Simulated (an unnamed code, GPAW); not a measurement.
# CN in line between two Ir chains: relaxation, then transmission at several levels, part 2 of 4

Wanted: T(E) of CN in line between two Ir chains at a relaxed geometry in two programs, beside the unrelaxed structure.

GPAW 26.7.0 and the unnamed code; unnamed-code plane waves; relaxation of the junction with the lead ends held (the session's first sound run).

So far. Step 2 (Relaxing the atoms): The relaxation lowered the energy of the cell by 2.14 eV.

## (3) Plane waves, PBE

Plane waves give the reference curve, free of the bias of atom-centred orbitals.

This step: unnamed-code plane waves; Landauer transmission by layers, zero bias (unnamed code).

Contents of input.yaml:

```yaml
crystal:
  lattice:
    - [9.0, 0.0, 0.0]
    - [0.0, 9.0, 0.0]
    - [0.0, 0.0, 39.1729]
  atoms:
    - { symbol: Ir, position: [0.5, 0.5, 0.02935703] }
    - { symbol: Ir, position: [0.5, 0.5, 0.08807109] }
    - { symbol: Ir, position: [0.5, 0.5, 0.1467851499] }
    - { symbol: Ir, position: [0.5, 0.5, 0.2054992099] }
    - { symbol: Ir, position: [0.5, 0.5, 0.2642132699] }
    - { symbol: Ir, position: [0.5, 0.5, 0.3229273299] }
    - { symbol: Ir, position: [0.4943238363, 0.4228962749, 0.3807142562] }
    - { symbol: Ir, position: [0.5039423026, 0.5433538025, 0.4340289606] }
    - { symbol: C, position: [0.5011577972, 0.5087448338, 0.483511143] }
    - { symbol: "N", position: [0.500644217, 0.5014962216, 0.5144132302] }
    - { symbol: Ir, position: [0.4992394484, 0.4851503895, 0.5655643317] }
    - { symbol: Ir, position: [0.5079459546, 0.5870576368, 0.6193714725] }
    - { symbol: Ir, position: [0.5, 0.5, 0.6770726701] }
    - { symbol: Ir, position: [0.5, 0.5, 0.7357867301] }
    - { symbol: Ir, position: [0.5, 0.5, 0.7945007901] }
    - { symbol: Ir, position: [0.5, 0.5, 0.8532148501] }
    - { symbol: Ir, position: [0.5, 0.5, 0.91192891] }
    - { symbol: Ir, position: [0.5, 0.5, 0.97064297] }
kpoints:
  mp_grid: { grid: [1, 1, 2] }
hamiltonian:
  xc: pbe
scf:
  occupations: { method: fermi_dirac, width: 0.1 }
output:
  transmission:
    leads: [[0, 1]]
    e_range: [-2, 2]
    de: 0.025
    kmesh: [1, 1]
    reduced_basis: true
  write_potential: true
  write_density: true
  volumetric_format: npy
```

Run with:

```
$ dft run input.yaml --threads 4 --pin off --max-ram 8192MiB --backend cpu --events-out ev --progress --plain --runs-dir out
```

Numbers of over 12 decimals in the logs are rounded to 6 here.

What it wrote:

```text
[...]
Crystal: 18 atoms, lattice volume = 3173.005 Å³
Basis set: ecut = 420 eV, 61911 PW (Γ)
Bands: 169, of which v1, the nominal top of the filled ones, is band 141 counted from 1 (140 counted from 0)
Symmetry: 1 space group operations
[...]
k-points: 2
[...]
SCF iter   1: F=—  HF=-191539.505431 eV  |F-HF|=—  |Δ(HF+E_count)|=         —  Δρ=1.15e-2  dr2=3.70e1  ethr=1.77e-3  ⟨swp⟩=6.5  Hψ=1282  notcnv=0  defer=1
[...]
SCF iter  12: F=-191539.248219 eV  HF=-191539.248219 eV  |F-HF|=3.18e-8  |Δ(HF+E_count)|=   4.66e-9  Δρ=8.17e-7  dr2=4.04e-8  ethr=3.56e-11  ⟨swp⟩=17.0  Hψ=815  notcnv=0
SCF 1 converged in 12 iterations: F = -191539.248219 eV  dr2 = 4.04e-8
[...]
transmission: 49 of 294 steps passed
transmission: 98 of 294 steps passed
[...]
transmission: 294 of 294 steps passed
WARN: The output density's exchange-correlation potential varies sharply where the density is thin. Do not read a vacuum level from v_tot or v_xc, or from such a field of the output density. On a cell that repeats whose density bears no net charge and no dipole along the vacuum's axis use v_es (v_loc + v_h of the components); under efield.dipole_correction with no amplitude use v_es + v_field, which holds any externa [...]
SCF converged after 12 iterations
Free energy (F): -191539.248219 eV
[...]
Internal energy: -191537.636192 eV  (E = F + TS)
E sigma→0 (E₀):  -191538.442205 eV
Entropy (-TS):   -1.612027 eV (-89.557 meV/atom)
Fermi energy:    -3.455938 eV
[...]
--- Band table (eV) ---
  k-point 0: bands = [... 137 lower, -3.5530, -3.5377, -3.5041, -3.4424, -3.4359, -3.4204, -3.4005, -3.3579, ... 24 higher]
  k-point 1: bands = [... 137 lower, -3.5468, -3.5211, -3.5123, -3.5099, -3.4243, -3.4214, -3.3620, -3.2762, ... 24 higher]
--- Transmission ---
  basis      : 717 plane waves across, 49 finite elements along
  points     : 1, standing for a mesh of 1 x 1
  filling    : by the input's occupations and mesh, since the crystals that have channels conduct as metals do. If one of these is a semiconductor, that mesh has misplaced its level
  energies   : 161 from -2.000000 to 2.000000 eV about the Fermi level, 0.025000 eV apart; the leads are filled to 0.000000 eV, and channels, transmission and decay are at 0.000000 eV
  crystal 0  : Ir1, at the sites [0, 1], period 2.3000 Å, over 27.60 Å; its Hamiltonian steps by up to 8.0 meV
    offset         : up to 0.0000 Å between an atom of the period and one for which it stands
    filled         : 9.3 meV over the level at which it is neutral
    channels       : 6.000000e0 a spin
    conductance    : 5.5233e14 S/m² at 300 K; may be off by some 0.0 % by where its bands' edges are placed, 1.1 % from the distance to neutral
  junction   : crystal 0 to crystal 0, 0.70 to 37.57 Å
    transmission   : 1.319429e0 a spin
    error estimate : 9.813078e-4 a spin from the reduction of the transverse basis, at the most 1.954802e-3 at -0.025000 eV
    conductance    : 1.3204e14 S/m² at 300 K (1.3179e14 on every other energy)
    error estimate : 0.2 % from the energy spacing and 0.0 % from band edges of the leads and from resonances (wavevectors taken as independent; lower de), 0.1 % from the reduction of the transverse basis, 2.7 % from the steps of its leads' Hamiltonians or their offsets (lay more layers), 1.1 % from the distance to neutral
    resistance     : 5.7627e-3 Ω µm² beyond half of each lead's own
```

Elapsed: 2.6 min, on 4 threads of Arm Neoverse V1, shared host; peak memory 4.9 GiB.

This step gave:

```
free energy                                             : -191539.2482 eV
lead level                                              : 0 eV from the Fermi level
transmission at the Fermi level (one spin)              : 1.319
open channels of the lead at the Fermi level (one spin) : 6
step of the potential along the lead                    : 8 meV
offset of the lead                                      : 0 Å
filling of the lead less its bulk value, in size        : 9.3 meV
conductance                                             : 1.380 G₀
```

One spin. Table of transmission, zone mean by energy, zero at the Fermi level:

```tsv
energy (eV)	transmission, zone mean
-2.0000	0.565
-1.7500	0.562
-1.5000	0.508
-1.2500	0.622
-1.0000	0.647
-0.7500	1.08
-0.6000	1.60
-0.5000	1.43
-0.2500	1.58
0.0000	1.32
0.1000	1.75
0.2500	1.46
0.5000	0.746
0.7500	0.235
1.0000	0.0851
1.2500	0.0322
1.5000	0.0238
1.7500	0.0311
2.0000	0.0235
```

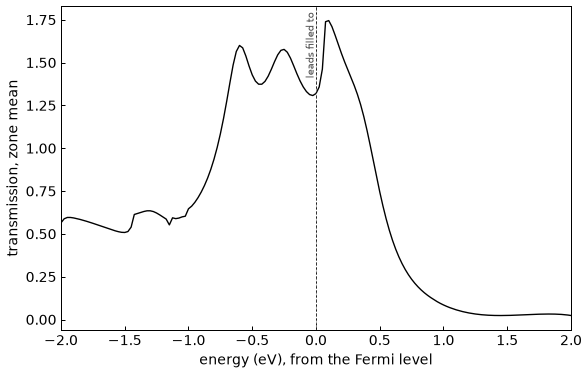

Transmission, zone mean, plotted against energy.

One spin. Open channels, zone mean against energy, zero at the Fermi level:

```tsv
energy (eV)	open channels, zone mean
-2.000	3
-1.800	4
-1.600	4
-1.400	6
-1.200	6
-1.000	6
-0.800	6
-0.600	6
-0.400	6
-0.200	6
0.000	6
0.200	4
0.400	4
0.600	4
0.800	4
1.000	3
1.200	3
1.400	3
1.600	3
1.800	3
2.000	3
```

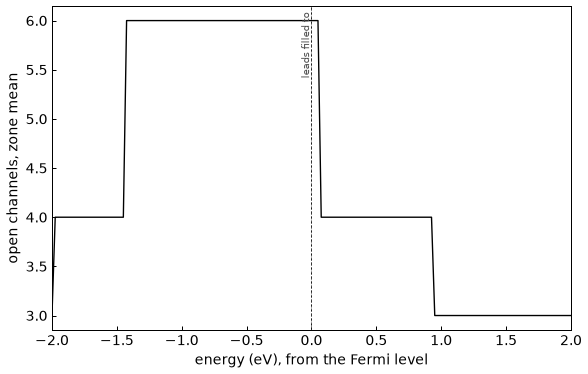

Open channels, zone mean, plotted against energy.

Crystal 0, spin -, k parallel (0, 0); distinct values, listed up to 1.5 1/Å. Table of Im kz of the slowest decaying states by energy, zero at the Fermi level:

```tsv
energy (eV)	decay 1 (Å⁻¹)	decay 2 (Å⁻¹)	decay 3 (Å⁻¹)	decay 4 (Å⁻¹)
-2.0000	0.0494	0.549	0.549	1.33
-1.7500	0.414	0.415	1.31	1.31
-1.5000	0.184	0.185	1.28	1.28
-1.2500	1.26	1.26	1.32	1.43
-1.0000	1.23	1.23	1.29	1.41
-0.7500	1.20	1.20	1.27	1.38
-0.5000	1.18	1.18	1.24	1.36
-0.2500	1.15	1.15	1.21	1.33
0.0000	1.12	1.12	1.18	1.31
0.2500	0.284	0.284	1.09	1.09
0.5000	0.413	0.413	1.06	1.13
0.7500	0.501	0.501	1.03	1.10
1.0000	0.0971	0.567	0.567	1.00
1.2500	0.215	0.621	0.621	0.969
1.5000	0.283	0.665	0.937	0.937
1.7500	0.332	0.702	0.702	0.904
2.0000	0.371	0.735	0.735	0.870
```

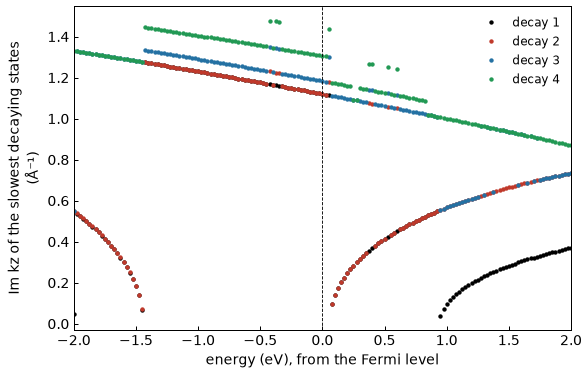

Im kz of the slowest decaying states, plotted against energy.

Crystal 0, spin -, k parallel (0, 0). Table of Re kz of states that move upwards by energy, zero at the Fermi level:

```tsv
energy (eV)	channel 1 (Å⁻¹)	channel 2 (Å⁻¹)	channel 3 (Å⁻¹)	channel 4 (Å⁻¹)	channel 5 (Å⁻¹)	channel 6 (Å⁻¹)
-2.000	-0.680	-0.679	0.708	-	-	-
-1.500	-0.600	-0.599	0.413	0.751	-	-
-1.000	-0.524	-0.524	0.529	0.529	0.590	0.797
-0.500	-0.451	-0.450	0.721	0.829	0.829	0.856
0.000	-0.379	-0.379	0.806	0.952	1.21	1.21
0.500	-0.307	-0.306	0.859	1.09	-	-
1.000	-0.232	-0.232	0.902	-	-	-
1.500	-0.152	-0.152	0.942	-	-	-
2.000	-0.0482	-0.0468	0.980	-	-	-
```

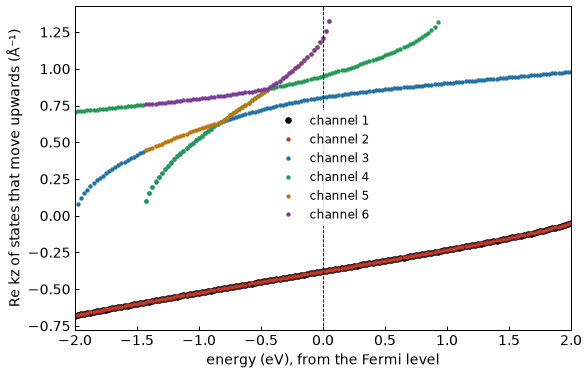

Re kz of states that move upwards against energy.

The electrostatic potential energy of an electron (with the applied field's), less the Fermi level, planar mean oscillates, so the rows of the table below give means over windows of 2.32 Å about each position, cut where the curve ends. Its first 14 maxima inside the range that stand out by 2 % of the span (Å: eV): 2.3: 5.28, 4.6: 5.27, 7.0: 5.26, 9.1: 5.25, 11.5: 5.23, 13.8: 5.12, 16.0: 4.90, 18.1: 5.27, 19.6: 5.14, 20.9: 5.36, 23.2: 4.99, 25.4: 5.07, 27.7: 5.22, 30.0: 5.25. Its first 14 minima: 1.2: 3.45, 3.5: 3.44, 5.8: 3.45, 8.0: 3.45, 10.3: 3.41, 12.6: 3.37, 14.9: 3.33, 17.0: 3.37, 19.0: 4.49, 20.2: 4.65, 22.2: 3.41, 24.2: 3.32, 26.6: 3.36, 28.9: 3.41.

The electrostatic potential energy of an electron (with the applied field's), less the Fermi level, planar mean by z; means over each step:

```tsv
z (Å)	electrostatic potential energy of an electron (with the applied field's), less the Fermi level, planar mean (eV)
1.16	4.36
3.48	4.36
5.80	4.36
8.12	4.35
10.44	4.32
12.76	4.27
15.08	4.17
17.40	4.30
19.72	4.86
22.04	4.29
24.36	4.20
26.68	4.27
29.00	4.32
31.32	4.35
33.64	4.36
35.96	4.36
38.28	4.18
```

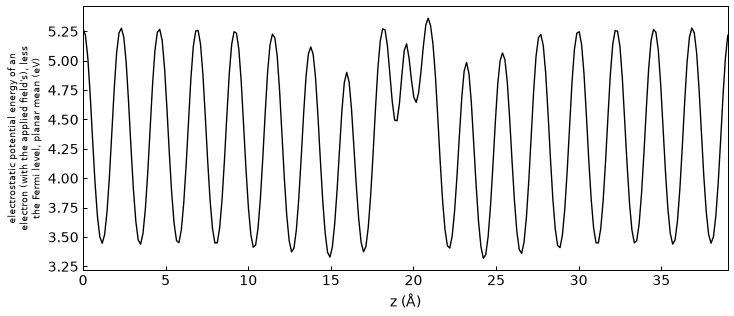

Electrostatic potential energy of an electron (with the applied field's), less the Fermi level, planar mean, plotted against z.

The valence density, planar mean oscillates, so the rows of the table below give means over windows of 2.32 Å about each position, cut where the curve ends. Its first 14 maxima inside the range that stand out by 2 % of the span (Å: e/Å³): 1.2: 0.179, 3.5: 0.179, 5.8: 0.178, 8.0: 0.177, 10.3: 0.179, 12.6: 0.179, 14.9: 0.179, 17.0: 0.179, 20.2: 0.0579, 22.2: 0.180, 24.2: 0.179, 26.6: 0.179, 28.9: 0.179, 31.2: 0.178. Its first 14 minima: 2.3: 0.0278, 4.6: 0.0278, 7.0: 0.0280, 9.1: 0.0280, 11.5: 0.0279, 13.8: 0.0281, 16.0: 0.0335, 18.1: 0.0262, 21.0: 0.0211, 23.2: 0.0342, 25.4: 0.0277, 27.7: 0.0280, 30.0: 0.0281, 32.2: 0.0280.

Valence density, planar mean against z; means over each step:

```tsv
z (Å)	valence density, planar mean (e/Å³)
1.16	0.0907
3.48	0.0907
5.80	0.0907
8.12	0.0907
10.44	0.0907
12.76	0.0910
15.08	0.0934
17.40	0.0905
19.72	0.0434
22.04	0.0902
24.36	0.0921
26.68	0.0910
29.00	0.0907
31.32	0.0908
33.64	0.0908
35.96	0.0907
38.28	0.104
```

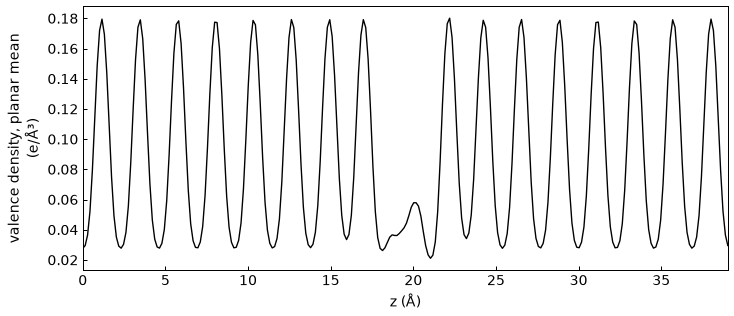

Valence density, planar mean, plotted against z.

T at the Fermi level is 1.32 of 6 open channels a spin, without spin-orbit coupling, which is large for these atoms.

(Continued in part 3 of 4.)

[Logs are printed without paths, hosts, clocks, repeated set-up lines and the standing remarks that a program may print on its own settings, such as how far it seeks lower states.]

[Hosts, paths, dates, database ids (printed as entryN), source tags and the programs' standing remarks are cut or masked in the printed files.]
